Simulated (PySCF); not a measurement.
Consider C2H9BO3Si2.

```yaml
atoms:
  - { symbol: O, position_ang: [2.3343, 1.3657, 1.2672] }
  - { symbol: B, position_ang: [2.2039, 0.3973, 0.3193] }
  - { symbol: O, position_ang: [3.2917, -0.3635, 0.0724] }
  - { symbol: Si, position_ang: [0.5385, 0.0962, -0.6814] }
  - { symbol: C, position_ang: [-0.6042, -1.3830, -0.2180] }
  - { symbol: C, position_ang: [-1.6165, -0.8918, 0.8287] }
  - { symbol: Si, position_ang: [-1.9215, 0.9587, 0.4919] }
  - { symbol: O, position_ang: [-0.4838, 1.3194, -0.1902] }
  - { symbol: H, position_ang: [1.5580, 1.9046, 1.4146] }
  - { symbol: H, position_ang: [4.0597, -0.1344, 0.6026] }
  - { symbol: H, position_ang: [0.5334, 0.2046, -2.1510] }
  - { symbol: H, position_ang: [-0.0714, -2.2629, 0.1444] }
  - { symbol: H, position_ang: [-1.1454, -1.6962, -1.1118] }
  - { symbol: H, position_ang: [-2.5171, -1.5054, 0.8146] }
  - { symbol: H, position_ang: [-1.1842, -1.0046, 1.8258] }
  - { symbol: H, position_ang: [-2.9801, 1.2161, -0.4791] }
  - { symbol: H, position_ang: [-2.0024, 1.7912, 1.6896] }
```

Geometry: GFN2-xTB.

The calculation used CAM-B3LYP/def2-SVPD, SCF density, gas phase in PySCF.

Question: What can the converged electron density and electron localisation function tell about the bonding?

Answer: B–O (1.35 Å): the density is about 2.2 e/Å³ at the midpoint; the ELF peaks at about 0.90 between the atoms (a polar covalent bond).
Si–B (1.97 Å): the density is about 0.9 e/Å³ at the midpoint; the ELF peaks at about 1 between the atoms; localised, covalent bonding.
O–H (0.96 Å): ρ at the midpoint is about 3.8 e/Å³; the ELF climbs to about 1 towards the hydrogen, as it does in any bond to H: a covalent bond by its length.

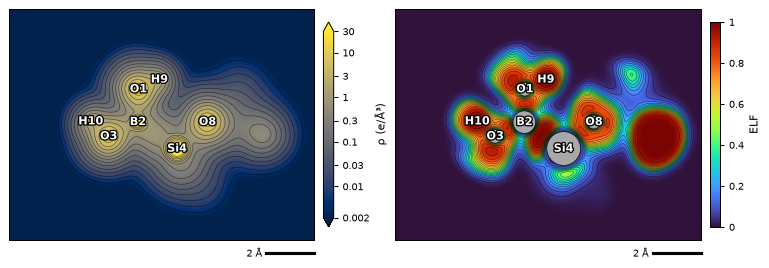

Computed electron density and electron localisation function on the plane of atoms B2, O3 and H10, in this order. Grey discs cover the atomic cores in the ELF map. 

Run time: the TDDFT CAM-B3LYP/def2-SVPD run behind this (17 atoms in its input) took 74 s of wall time on one thread of Intel Xeon Platinum 8375C, with a peak memory of 1.1 GiB. The host was shared with other jobs.
